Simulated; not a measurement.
H3Si···Br···CH4

```tsv
atom	x (Å)	y (Å)	z (Å)
Si	-1.0161	0.2220	-0.2540
Br	-0.0431	-2.0632	-1.4842
H	-1.1092	0.6666	-1.6521
H	-1.1702	1.4647	0.5676
H	-1.9241	-0.7609	0.3547
H	0.5453	-0.6662	-0.2525
C	0.9759	0.1886	0.5296
H	1.2131	1.1850	0.1615
H	1.8847	-0.4225	0.4633
H	0.6438	0.1860	1.5661
```

A transition-state structure; geometry: PBE0-D4/def2-TZVP.

The calculation used an electronic-structure code, RKS PBE0-D4/def2-TZVPP.

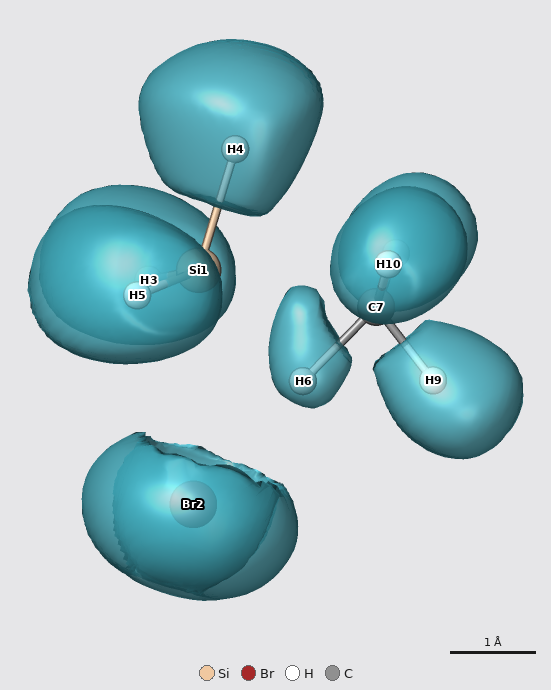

Figure 1. Isosurface of the electron localisation function at 0.8 (cyan), seen across its widest extent. Only the valence region is drawn (cores and ρ < 0.01 e/Å³ removed).

**Identify the bonds, lone pairs and shells in this picture.**

The surface consists of seven regions around hydrogen nuclei and one region wrapped around Br (its valence shell). Along the contacts the grid gives the following. Si1···H6 (1.80 Å): the ELF climbs to about 1 towards the hydrogen, whose own shell it is. Br2···H6 (1.95 Å): the ELF climbs to about 0.95 towards the hydrogen.

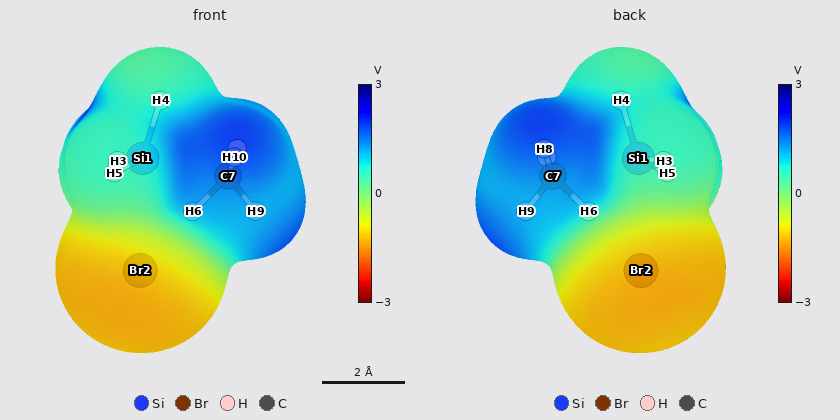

Figure 2. The molecular electrostatic potential painted on the density surface at 0.002 e/bohr³, seen from the front and from behind; the colour scale runs from red (negative) to blue (positive).

**Where is the surface potential most negative and most positive?**

The most negative region (about −1.4 V) lies over Br2, the most positive (about +1.9 V) over Si1, H8 and H10.

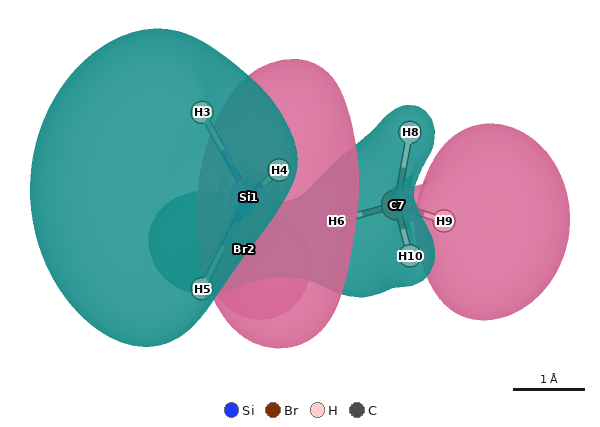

Figure 3. The LUMO at ±0.05 Å⁻³ᐟ² (teal and pink are the two phases), seen from one side.

**What is the character of this orbital?**

It lies mainly on Si1 (about 50 %), C7 (about 10 %) and H9 (about 10 %). Its energy is −1.08 eV.

The PBE0-D4/def2-TZVPP run behind this (10 atoms in its input) needed 2.5 s (wall time) on 4 threads of Arm Neoverse V2. Command: `dft run in.yaml --threads 4 --pin off --events-out ev --progress --plain --max-ram 9574MiB`. The host was shared with other jobs. The program was a development build.
